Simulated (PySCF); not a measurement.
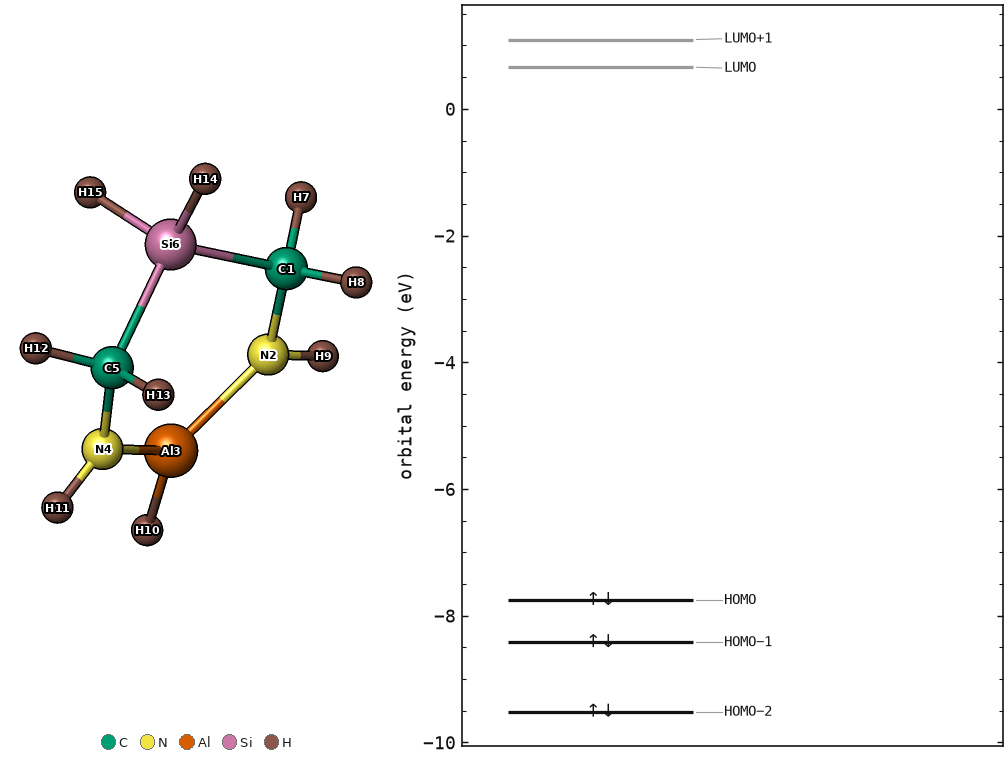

C₂H₉AlN₂Si, SMILES C1[NH][AlH][NH]C[SiH2]1, singlet. Kohn-Sham orbital energies near the frontier, CAM-B3LYP/def2-SVPD, PySCF 2.14.0, at a GFN2-xTB geometry (no frequency check), isolated molecule; empty levels in grey, levels within 0.03 eV side by side.

Question: Where do the frontier orbitals lie?

Answer: HOMO at −7.76 eV, LUMO at 0.66 eV, 8.41 eV apart.

Question: How far below the HOMO does the next level lie?

Answer: 0.67 eV.

Question: List the levels with the atoms that carry most of them (a dash for levels above zero or within 0.03 eV of another, where shares mean little).

Answer:
| orbital | energy (eV) | Löwdin shares |
| --- | --- | --- |
| LUMO+1 | 1.09 | – |
| LUMO | 0.66 | – |
| HOMO | −7.76 | N2/N4 33 % each, C1/C5 7 % each |
| HOMO−1 | −8.42 | N4/N2 28 % each, Al3 11 % |
| HOMO−2 | −9.52 | C5/C1 21 % each, Si6 17 % |

Caveats: the tight-binding geometry is rougher than a DFT one and adds to the error; one conformer of a flexible molecule; empty levels above zero depend strongly on the basis.

Time and hardware: the TDDFT CAM-B3LYP/def2-SVPD run behind this (15 atoms in its input) took 72 s on one thread of Arm Neoverse N1, with a peak memory of 0.91 GiB. The host was shared, so the time is rough.
